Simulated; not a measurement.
# Single-point calculation, with input and output: C$_{2}$HCl$_{2}$FTi (charge +1)

The run: single-point calculation of C$_{2}$HCl$_{2}$FTi, charge +1, multiplicity 3. Method and program: UKS B2PLYP/aug-pcseg-2.

The geometry comes from this level: PBE0-D4/def2-TZVP.

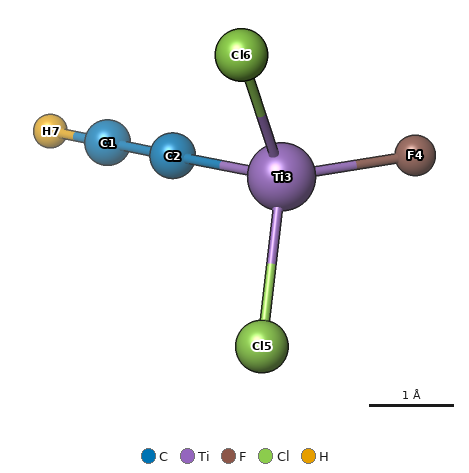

Fig. 1: The input geometry (ball-and-stick view, seen at a tilt; atoms are numbered from 1 in the order of the input). Sticks mark near contacts. Bond lengths as drawn: Cl–Ti 2.17 Å, C–C 1.21 Å, C–H 1.07 Å, C–Ti 2.00 Å and F–Ti 1.73 Å.

## Input
```yaml
crystal:
  periodic: [false, false, false]
  atoms:
    - {symbol: C, position_ang: [1.560028, -1.348883, 0.533980]}
    - {symbol: C, position_ang: [0.657947, -0.598628, 0.219842]}
    - {symbol: Ti, position_ang: [-0.841389, 0.609054, -0.303358]}
    - {symbol: F, position_ang: [-2.187288, -0.371008, -0.785283]}
    - {symbol: Cl, position_ang: [-0.142830, 1.834353, -1.950455]}
    - {symbol: Cl, position_ang: [-1.338561, 1.814585, 1.429218]}
    - {symbol: H, position_ang: [2.353394, -2.007475, 0.810256]}
basis:
  gaussian: {orbitals: aug-pcseg-2}
total_charge: 1
magnetization: {spin_polarized: true, initial_magnetization: 2}
hamiltonian: {xc: {name: B2PLYP}, pseudopotentials: {relativity: none}}
output: {forces: true}
```

Hardware: 4 threads of Arm Neoverse V1, 23 GiB of memory available, shared host.

Launched with:
```bash
dft run in.yaml --threads 4 --pin off --events-out ev --progress --plain --max-ram 10444MiB
```

## The program's output
```
Error: a molecule whose nuclei and cores have a total charge of 78 cannot have a net charge of 1 together with 2 unpaired electrons
```

## What the run reported

| quantity | value |
| --- | --- |
| outcome | refused by the program |

## Diagnosis

The input was spoiled on purpose: the charge and multiplicity don't fit the number of electrons. The program refused the input: “a molecule whose nuclei and cores have a total charge of 78 cannot have a net charge of 1 together with 2 unpaired electrons”

Time and hardware: the run behind this (7 atoms in its input) lasted 0.05 s of wall time on 4 threads of Arm Neoverse V1. The machine was shared with other jobs. The program was a development build.
